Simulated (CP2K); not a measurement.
# NEXAFS of cyanoacetylene from linear-response TDDFT, part 2 of 2

Wanted: line positions and strengths at the C K and N K edges of cyanoacetylene.

CP2K 2026.2; core excitations of cyanoacetylene by linear-response TDDFT with core-valence separation.

So far. Step 2 (Geometry): The optimisation converged. Bond lengths (Å): C1–C2 1.215, C2–C3 1.368, C3–N4 1.172, C–H 1.071.

## 4. GW2X correction, C K edge

Level of this step: core excitations by linear-response TDDFT with core-valence separation, all-electron GAPW, PBEh(45%), GW2X correction of the core level (CP2K).

Changed: GW2X switched on. The orbitals of the earlier run with this functional and basis are copied in, so most of the SCF is skipped.

Input file run.inp:

```
&GLOBAL
  PROJECT mol
  RUN_TYPE ENERGY
  PRINT_LEVEL LOW
  PREFERRED_DIAG_LIBRARY SCALAPACK
&END GLOBAL
&FORCE_EVAL
  &DFT
    BASIS_SET_FILE_NAME EMSL_BASIS_SETS
    POTENTIAL_FILE_NAME POTENTIAL
    AUTO_BASIS RI_XAS MEDIUM
    CHARGE 0
    &MGRID
      CUTOFF 300
      REL_CUTOFF 50
      NGRIDS 5
    &END MGRID
    &QS
      METHOD GAPW
    &END QS
    &POISSON
      PERIODIC NONE
      PSOLVER WAVELET
    &END POISSON
    &SCF
      SCF_GUESS RESTART
      EPS_SCF 1.0E-07
      MAX_SCF 60
    &END SCF
    &XC
      &XC_FUNCTIONAL
        &HYB_GGA_XC_PBEH
          _BETA 0.45
        &END HYB_GGA_XC_PBEH
      &END XC_FUNCTIONAL
      &HF
        FRACTION 0.45
        &MEMORY
          MAX_MEMORY 3600
        &END MEMORY
      &END HF
    &END XC
    &XAS_TDP
      &DONOR_STATES
        DEFINE_EXCITED BY_INDEX
        ATOM_LIST 1 2 3
        STATE_TYPES 1s 1s 1s
        N_SEARCH 4
        LOCALIZE
      &END DONOR_STATES
      TAMM_DANCOFF T
      N_EXCITED 30
      GRID C 150 200
      &KERNEL
        RI_REGION 3
        &XC_FUNCTIONAL
          &HYB_GGA_XC_PBEH
            _BETA 0.45
          &END HYB_GGA_XC_PBEH
        &END XC_FUNCTIONAL
        &EXACT_EXCHANGE
          FRACTION 0.45
        &END EXACT_EXCHANGE
      &END KERNEL
      &GW2X
      &END GW2X
    &END XAS_TDP
    &LOCALIZE
    &END LOCALIZE
  &END DFT
  &SUBSYS
    &CELL
      ABC 13 13 13
      PERIODIC NONE
    &END CELL
    &TOPOLOGY
      &CENTER_COORDINATES
      &END CENTER_COORDINATES
    &END TOPOLOGY
    &COORD
      C    -1.285009   -0.170604   -0.026013
      C    -0.080083   -0.013623   -0.001026
      C     1.275749    0.167381    0.026289
      N     2.436398    0.325073    0.047373
      H    -2.347055   -0.308227   -0.046623
    &END COORD
    &KIND C
      BASIS_SET aug-cc-pVTZ
      POTENTIAL ALL
    &END KIND
    &KIND N
      BASIS_SET aug-cc-pVTZ
      POTENTIAL ALL
    &END KIND
    &KIND H
      BASIS_SET aug-cc-pVTZ
      POTENTIAL ALL
    &END KIND
  &END SUBSYS
&END FORCE_EVAL
```

Command:

```console
OMP_NUM_THREADS=2 cp2k.psmp -i run.inp -o run.out
```

Numbers of over 12 decimals in the logs are rounded to 6 here.

The program printed:

```text
 [... SCF ...]
 Total energy:                                              -169.422419
 [...]
  # Start of calculations for donor state of type 1s for atom   2 of kind C
    The following localized MO(s) have been associated with the donor state(s)
    based on the overlap with the components of a minimal STO basis:
                                             Spin   MO index     overlap(sum)
                                                1          3          1.00895
    The next best overlap for spin 1 is 0.00000 for MO with index    1
    Mulliken population analysis retricted to the associated MO(s) yields:
                                                  Spin  MO index     charge
                                                     1         3      1.010
    - GW2X correction for donor MO with spin  1 and MO index    3:
                             iteration                convergence (eV)
                                     1                       12.284723
                                     2                        2.341658
                                     3                        0.033208
                                     4                        0.000006
      Final GW2X shift for this donor MO (eV):   4.430773
    Calculations done:
    First singlet XAS excitation energy (eV):                285.924052
    Ionization potentials for XPS (GW2X):                    292.085600
  # Start of calculations for donor state of type 1s for atom   3 of kind C
    The following localized MO(s) have been associated with the donor state(s)
    based on the overlap with the components of a minimal STO basis:
                                             Spin   MO index     overlap(sum)
                                                1          2          1.01402
    The next best overlap for spin 1 is 0.00000 for MO with index    1
    Mulliken population analysis retricted to the associated MO(s) yields:
                                                  Spin  MO index     charge
                                                     1         2      1.016
    - GW2X correction for donor MO with spin  1 and MO index    2:
                             iteration                convergence (eV)
[...]
Final GW2X shift for this donor MO (eV):   5.013682
    Calculations done:
    First singlet XAS excitation energy (eV):                286.664793
    Ionization potentials for XPS (GW2X):                    292.910374
  # Computing the RI 3-center Exchange integrals for batch    2(/   2) of 1 atoms of kind: C
  # Start of calculations for donor state of type 1s for atom   1 of kind C
    The following localized MO(s) have been associated with the donor state(s)
    based on the overlap with the components of a minimal STO basis:
                                             Spin   MO index     overlap(sum)
                                                1          4          1.01980
    The next best overlap for spin 1 is 0.00000 for MO with index    1
    Mulliken population analysis retricted to the associated MO(s) yields:
                                                  Spin  MO index     charge
                                                     1         4      1.022
    - GW2X correction for donor MO with spin  1 and MO index    4:
                             iteration                convergence (eV)
[...]
3                        0.073388
                                     4                        0.000033
      Final GW2X shift for this donor MO (eV):   4.022806
    Calculations done:
    First singlet XAS excitation energy (eV):                285.023908
    Ionization potentials for XPS (GW2X):                    291.668143
  !===========================================================================!
  !     End of TDDFPT driven X-rays absorption spectroscopy calculations      !
  !===========================================================================!
 ENERGY| Total FORCE_EVAL ( QS ) energy [hartree]           -168.591705
```

The job ended after 34 s (2 threads of Arm Neoverse V2, shared host; peak memory 2.8 GiB).

The closing ENERGY line (-168.592 Ha) differs from the SCF total energy (-169.422 Ha); it is printed after the GW2X step and isn't used here.

Against PBEh(45%) in aug-cc-pVTZ, the leading lines move by +4.02 eV (C1, to 285.02), +4.43 eV (C2, to 285.92) and +5.02 eV (C3, to 286.67).

```
atom  GW2X shift (eV)  core ionisation energy (eV)  leading line (eV)  term value (eV)
  C1             4.02                       291.67             285.02             6.65
  C2             4.43                       292.09             285.92             6.17
  C3             5.01                       292.91             286.67             6.24
```

## 5. N K edge, PBEh(45%), aug-cc-pVTZ

One atom of each bonding pattern is excited: N4 (bonded to C).

run.inp, as its differences from that of step 4:

```diff
@@ -45,4 +45,4 @@
         DEFINE_EXCITED BY_INDEX
-        ATOM_LIST 1 2 3
-        STATE_TYPES 1s 1s 1s
+        ATOM_LIST 4
+        STATE_TYPES 1s
         N_SEARCH 4
@@ -52,3 +52,3 @@
       N_EXCITED 30
-      GRID C 150 200
+      GRID N 150 200
       &KERNEL
@@ -64,4 +64,2 @@
       &END KERNEL
-      &GW2X
-      &END GW2X
     &END XAS_TDP
```

The program printed:

```text
 [... SCF ...]
 Total energy:                                              -169.422419
 [...]
  # Start of calculations for donor state of type 1s for atom   4 of kind N
    The following localized MO(s) have been associated with the donor state(s)
    based on the overlap with the components of a minimal STO basis:
                                             Spin   MO index     overlap(sum)
                                                1          1          1.00803
    The next best overlap for spin 1 is 0.00000 for MO with index    1
    Mulliken population analysis retricted to the associated MO(s) yields:
                                                  Spin  MO index     charge
                                                     1         1      1.009
    Calculations done:
    First singlet XAS excitation energy (eV):                394.564295
  !===========================================================================!
  !     End of TDDFPT driven X-rays absorption spectroscopy calculations      !
  !===========================================================================!
 ENERGY| Total FORCE_EVAL ( QS ) energy [hartree]           -169.422419
```

The job ended after 21 s (2 threads; peak memory 2.4 GiB).

207 basis functions. The leading line of an atom is its first one with 35 % of the strongest within 2.5 eV of its lowest line over the strength cut. The first lines with a strength over 0.0015, states within 0.01 eV together:

```csv
atom,energy (eV),states,"strength, one atom"
N4 (bonded to C),394.56,2,0.1060
,400.82,2,0.0054
,401.11,1,0.0025
,402.11,1,0.0067
,402.54,2,0.0166
,402.66,1,0.0057
,404.32,1,0.0023
```

On this uncorrected scale the thresholds (GW2X ionisation energy less its shift, from the run below) lie at N4 401.3 eV; lines above them are discretised continuum.

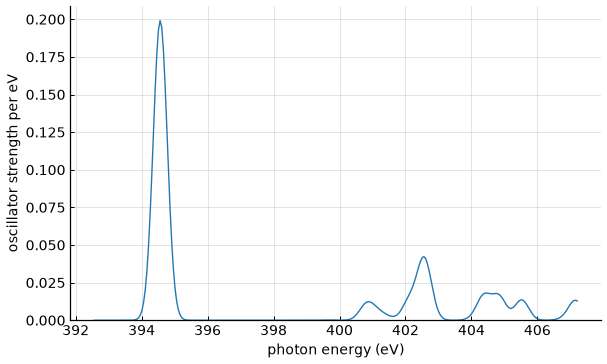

The N K spectrum of all atoms, Gaussian full width 0.5 eV.

## 6. GW2X correction, N K edge

Changed: GW2X switched on. The orbitals of the earlier run with this functional and basis are copied in, so most of the SCF is skipped.

run.inp, as its differences from that of step 5:

```diff
@@ -64,2 +64,4 @@
       &END KERNEL
+      &GW2X
+      &END GW2X
     &END XAS_TDP
```

The program printed:

```text
 [... SCF ...]
 Total energy:                                              -169.422419
 [...]
  # Start of calculations for donor state of type 1s for atom   4 of kind N
    The following localized MO(s) have been associated with the donor state(s)
    based on the overlap with the components of a minimal STO basis:
                                             Spin   MO index     overlap(sum)
                                                1          1          1.00803
[...]
4                        0.000206
      Final GW2X shift for this donor MO (eV):   3.243283
    Calculations done:
    First singlet XAS excitation energy (eV):                397.807578
    Ionization potentials for XPS (GW2X):                    404.493677
  !===========================================================================!
  !     End of TDDFPT driven X-rays absorption spectroscopy calculations      !
  !===========================================================================!
 ENERGY| Total FORCE_EVAL ( QS ) energy [hartree]           -168.591705
```

Elapsed: 23 s, on 2 threads; peak memory 2.6 GiB.

The closing ENERGY line (-168.592 Ha) differs from the SCF total energy (-169.422 Ha); it is printed after the GW2X step and isn't used here.

Against PBEh(45%) in aug-cc-pVTZ, the leading line moves by +3.25 eV, to 397.81 eV.

```csv
atom,GW2X shift (eV),core ionisation energy (eV),leading line (eV),term value (eV)
N4,3.24,404.49,397.81,6.68
```

## 7. Another basis, N K edge

Changed: basis from aug-cc-pVTZ to pc-2.

run.inp, as its differences from that of step 5:

```diff
@@ -25,3 +25,3 @@
     &SCF
-      SCF_GUESS RESTART
+      SCF_GUESS ATOMIC
       EPS_SCF 1.0E-07
@@ -85,3 +85,3 @@
     &KIND C
-      BASIS_SET aug-cc-pVTZ
+      BASIS_SET pc-2
       POTENTIAL ALL
@@ -89,3 +89,3 @@
     &KIND N
-      BASIS_SET aug-cc-pVTZ
+      BASIS_SET pc-2
       POTENTIAL ALL
@@ -93,3 +93,3 @@
     &KIND H
-      BASIS_SET aug-cc-pVTZ
+      BASIS_SET pc-2
       POTENTIAL ALL
```

The program printed:

```text
 [... SCF ...]
 Total energy:                                              -169.426219
 [...]
  # Start of calculations for donor state of type 1s for atom   4 of kind N
    The following localized MO(s) have been associated with the donor state(s)
    based on the overlap with the components of a minimal STO basis:
                                             Spin   MO index     overlap(sum)
                                                1          1          0.99867
    The next best overlap for spin 1 is 0.00000 for MO with index    1
    Mulliken population analysis retricted to the associated MO(s) yields:
                                                  Spin  MO index     charge
                                                     1         1      0.999
    Calculations done:
    First singlet XAS excitation energy (eV):                394.559190
  !===========================================================================!
  !     End of TDDFPT driven X-rays absorption spectroscopy calculations      !
  !===========================================================================!
 ENERGY| Total FORCE_EVAL ( QS ) energy [hartree]           -169.426219
```

Run time: 31 s. Hardware: 2 threads; peak memory 1.4 GiB.

Against PBEh(45%) in aug-cc-pVTZ, the leading lines stay where they were. The next line of N4 over the strength cut lies 6.09 eV higher, against 6.26.

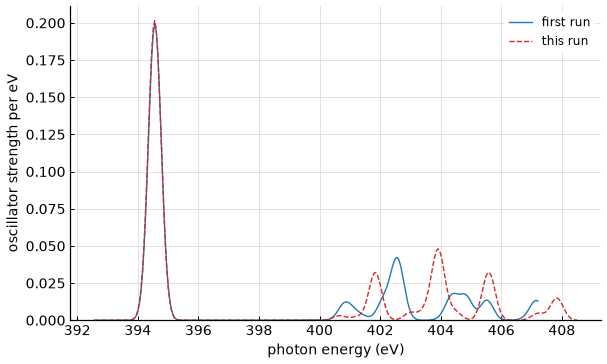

This run beside the first.

## 8. Another basis, C K edge

Changed: basis from aug-cc-pVTZ to 6-311G**.

Input file run.inp:

```
&GLOBAL
  PROJECT mol
  RUN_TYPE ENERGY
  PRINT_LEVEL LOW
  PREFERRED_DIAG_LIBRARY SCALAPACK
&END GLOBAL
&FORCE_EVAL
  &DFT
    BASIS_SET_FILE_NAME EMSL_BASIS_SETS
    POTENTIAL_FILE_NAME POTENTIAL
    AUTO_BASIS RI_XAS MEDIUM
    CHARGE 0
    &MGRID
      CUTOFF 300
      REL_CUTOFF 50
      NGRIDS 5
    &END MGRID
    &QS
      METHOD GAPW
    &END QS
    &POISSON
      PERIODIC NONE
      PSOLVER WAVELET
    &END POISSON
    &SCF
      SCF_GUESS ATOMIC
      EPS_SCF 1.0E-07
      MAX_SCF 60
    &END SCF
    &XC
      &XC_FUNCTIONAL
        &HYB_GGA_XC_PBEH
          _BETA 0.45
        &END HYB_GGA_XC_PBEH
      &END XC_FUNCTIONAL
      &HF
        FRACTION 0.45
        &MEMORY
          MAX_MEMORY 3600
        &END MEMORY
      &END HF
    &END XC
    &XAS_TDP
      &DONOR_STATES
        DEFINE_EXCITED BY_INDEX
        ATOM_LIST 1 2 3
        STATE_TYPES 1s 1s 1s
        N_SEARCH 4
        LOCALIZE
      &END DONOR_STATES
      TAMM_DANCOFF T
      N_EXCITED 30
      GRID C 150 200
      &KERNEL
        RI_REGION 3
        &XC_FUNCTIONAL
          &HYB_GGA_XC_PBEH
            _BETA 0.45
          &END HYB_GGA_XC_PBEH
        &END XC_FUNCTIONAL
        &EXACT_EXCHANGE
          FRACTION 0.45
        &END EXACT_EXCHANGE
      &END KERNEL
    &END XAS_TDP
    &LOCALIZE
    &END LOCALIZE
  &END DFT
  &SUBSYS
    &CELL
      ABC 13 13 13
      PERIODIC NONE
    &END CELL
    &TOPOLOGY
      &CENTER_COORDINATES
      &END CENTER_COORDINATES
    &END TOPOLOGY
    &COORD
      C    -1.285009   -0.170604   -0.026013
      C    -0.080083   -0.013623   -0.001026
      C     1.275749    0.167381    0.026289
      N     2.436398    0.325073    0.047373
      H    -2.347055   -0.308227   -0.046623
    &END COORD
    &KIND C
      BASIS_SET 6-311G**
      POTENTIAL ALL
    &END KIND
    &KIND N
      BASIS_SET 6-311G**
      POTENTIAL ALL
    &END KIND
    &KIND H
      BASIS_SET 6-311G**
      POTENTIAL ALL
    &END KIND
  &END SUBSYS
&END FORCE_EVAL
```

The program printed:

```text
 [... SCF ...]
 Total energy:                                              -169.402939
 [...]
  # Start of calculations for donor state of type 1s for atom   2 of kind C
    The following localized MO(s) have been associated with the donor state(s)
    based on the overlap with the components of a minimal STO basis:
                                             Spin   MO index     overlap(sum)
                                                1          3          1.00142
[...]
Mulliken population analysis retricted to the associated MO(s) yields:
                                                  Spin  MO index     charge
                                                     1         4      0.998
    Calculations done:
    First singlet XAS excitation energy (eV):                281.205949
  !===========================================================================!
  !     End of TDDFPT driven X-rays absorption spectroscopy calculations      !
  !===========================================================================!
 ENERGY| Total FORCE_EVAL ( QS ) energy [hartree]           -169.402939
```

Elapsed: 26 s, on 2 threads; peak memory 1.2 GiB.

Against PBEh(45%) in aug-cc-pVTZ, the leading lines move by +0.21 eV (C1, to 281.21), +0.05 eV (C2, to 281.54) and +0.13 eV (C3, to 281.78). The next line of C1 over the strength cut lies 4.31 eV higher, against 3.99.

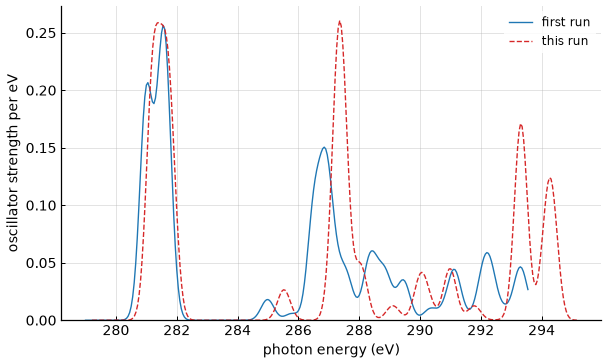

This run beside the first.

## 9. The C K edge level by level

```csv
level,exact exchange (%),C1 (eV),C2 (eV),C3 (eV)
PBEh(45%),45,281.00,281.49,281.65
PBEh(45%) + GW2X,45,285.02,285.92,286.67
```

Leading lines.

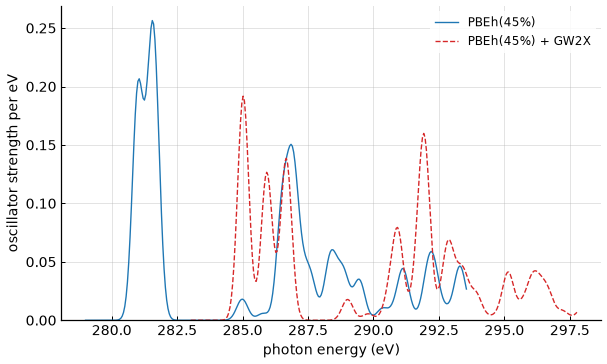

The spectrum at each level.

## 10. The N K edge level by level

| level | exact exchange (%) | N4 (eV) |
| --- | --- | --- |
| PBEh(45%) | 45 | 394.56 |
| PBEh(45%) + GW2X | 45 | 397.81 |

Leading lines.

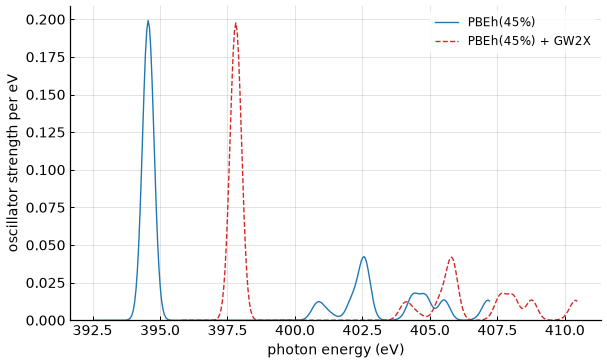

The spectrum at each level.

## 11. Results

```json
{
  "C 1s ionisation energy, PBEh(45%) + GW2X": "C1 291.67, C2 292.09 and C3 292.91 eV",
  "N 1s ionisation energy, PBEh(45%) + GW2X": "N4 404.49 eV",
  "C K edge, leading lines, PBEh(45%) + GW2X": "C1 285.02 eV, C2 285.92 eV and C3 286.67 eV",
  "N K edge, leading lines, PBEh(45%) + GW2X": "N4 397.81 eV"
}
```

**Reading.** At PBEh(45%) + GW2X the leading lines run from C1 (bonded to C and H) to C3 (bonded to C and N) over 1.65 eV. Not shown: BHandHLYP at the N K edge, which gave a spurious low root or one that runs against the share of exact exchange. Lines are vertical, at one geometry, with no vibrational structure. GW2X ionisation energies and lines can be off by 1 to 2 eV either way, and a good line position may hide errors that cancel. These values hold no scalar relativity, about 0.1 eV for C 1s. Rydberg lines, and the discretised continuum above threshold, depend on the basis and the box.

[Banner, clock and machine lines of the logs are left out without a mark of their own.]

[Logs are printed without paths, hosts, clocks, repeated set-up lines and the standing remarks that a program may print on its own settings, such as how far it seeks lower states.]

[Hosts, paths, dates, database ids (printed as entryN), source tags and the programs' standing remarks are cut or masked in the printed files.]
